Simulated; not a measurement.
# ZrN/ZnO/TaN, plane by plane

A film of ZnO between ZrN and TaN, with empty space beyond the electrodes. The picture shows the structure after relaxing the atoms with PBE.

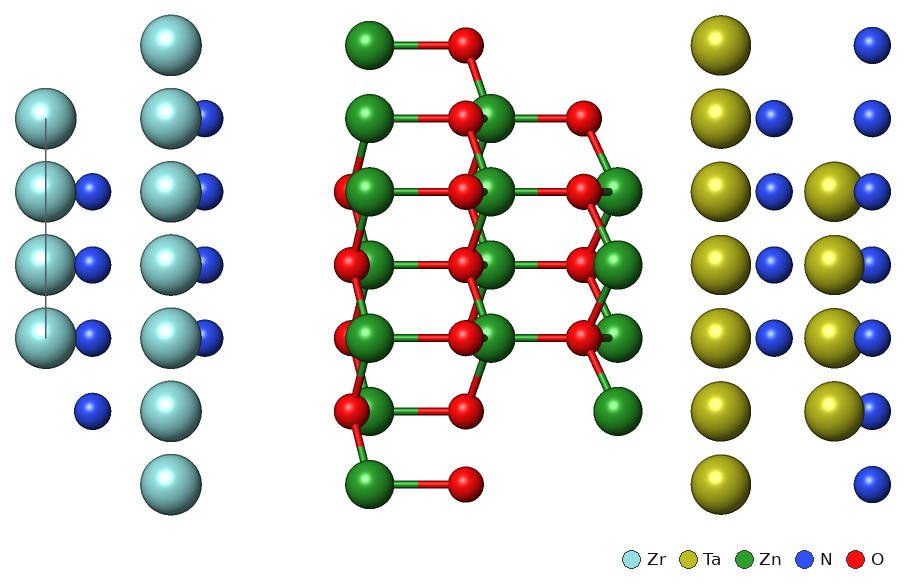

ZnO has the zinc-blende structure here. Left to right the picture shows four planes of ZrN, six planes that each hold Zn or O, and four planes of TaN. From its first to its last plane the ZnO film measures 5.91 Å. Next to it the electrodes' nearest planes stand 3.27 Å away on the left and 2.29 Å on the right. To share one net in the plane, the materials are stretched (+) or compressed (−) along the interface: ZnO by −0.6 % and TaN by +4.1 %.

| plane | atoms | distance to the next (Å) |
| --- | --- | --- |
| 1 | 1 Zr | 1.04 |
| 2 | 1 N | 1.74 |
| 3 | 1 Zr | 0.75 |
| 4 | 1 N | 3.27 |
| 5 | 1 O | 0.40 |
| 6 | 1 Zn | 2.14 |
| 7 | 1 O | 0.56 |
| 8 | 1 Zn | 2.07 |
| 9 | 1 O | 0.76 |
| 10 | 1 Zn | 2.29 |
| 11 | 1 Ta | 1.18 |
| 12 | 1 N | 1.34 |
| 13 | 1 Ta | 0.84 |
| 14 | 1 N |  |

Cost of the run (relaxation of atoms, PBE, Zr2Ta2Zn3N4O3, 14 atoms, k-mesh 8×8×1, cutoff 420 eV): 85 s of wall time on 4 threads of Arm Neoverse V1, shared host.
